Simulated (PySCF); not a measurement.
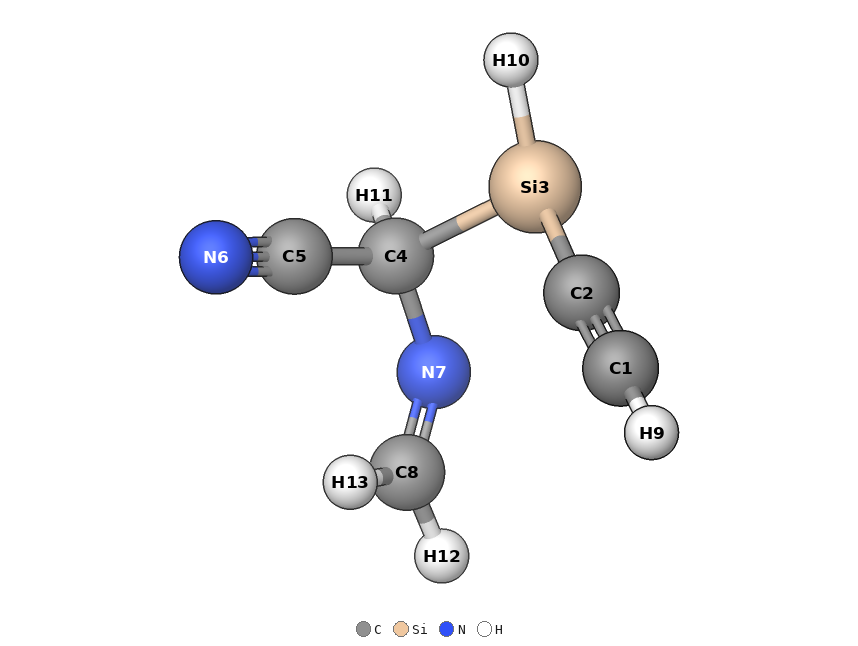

State: neutral, doublet. The computed structure is the end point of a GFN2-xTB optimisation. No frequency run is at hand to confirm it as a minimum. Computed with UKS B3LYP, pcH-1 on C H N Si, non-relativistic (PySCF 2.14.0). Fermi-contact and spin-dipolar terms alone, no spin-orbit part.

Question. Which nucleus has the largest dipolar (anisotropic) hyperfine coupling?

Answer. 29Si at Si3: principal values −167.1, 83.0, 84.1 MHz.

List the isotropic and dipolar parts for the nuclei with the largest dipolar parts, one of each equivalent set.

```csv
atom,isotope,a_iso (MHz),dipolar part (MHz)
Si3,29Si,−532.2,"−167.1, 83.0, 84.1"
C1,13C,16.3,"−14.2, −12.0, 26.3"
C2,13C,16.0,"−9.7, −0.8, 10.5"
H10,1H,54.7,"−9.0, 0.9, 8.1"
H9,1H,−13.2,"−7.0, −1.0, 8.0"
C4,13C,14.2,"−3.3, −2.9, 6.2"
H11,1H,0.9,"−3.8, −2.4, 6.1"
N6,14N,1.4,"−2.5, −2.3, 4.8"
```

The geometry is semi-empirical. Around Si such bond lengths and angles can be off by a tenth of an ångström or more and by several degrees, and values that hang on the shape move with them.

The PySCF run behind this (13 atoms in its input) took 81 s of wall time on one thread of Arm Neoverse V1, with a peak memory of 0.96 GiB. The host was shared with other jobs.
